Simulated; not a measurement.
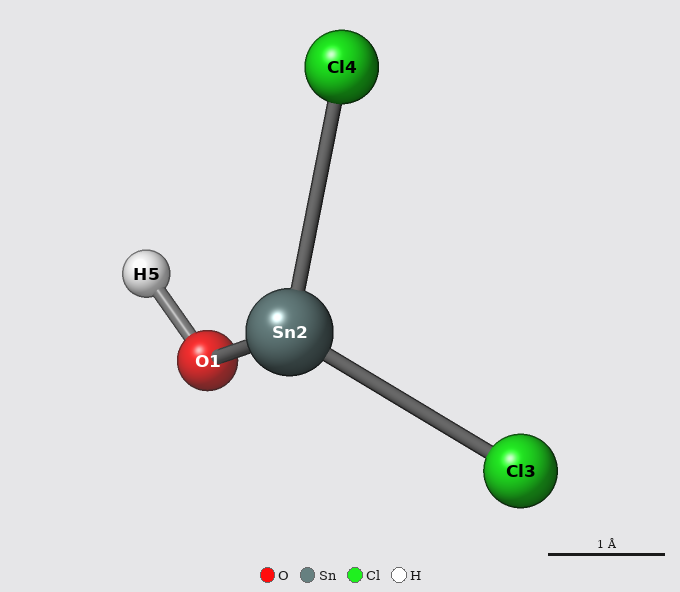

State: neutral, doublet. The geometry was computed by an optimisation with PBE0-D4/def2-TZVP.

Give the bond lengths.

| bond | length (Å) |
| --- | --- |
| O1–Sn2 | 1.961 |
| O1–H5 | 0.963 |
| Sn2–Cl3 | 2.330 |
| Sn2–Cl4 | 2.347 |

Run time: the PBE0-D4/def2-TZVP relaxation behind this (5 atoms in its input) took 31 s of wall time on 2 threads of AMD EPYC 7R13. The host was shared with other jobs. The program was a development build.
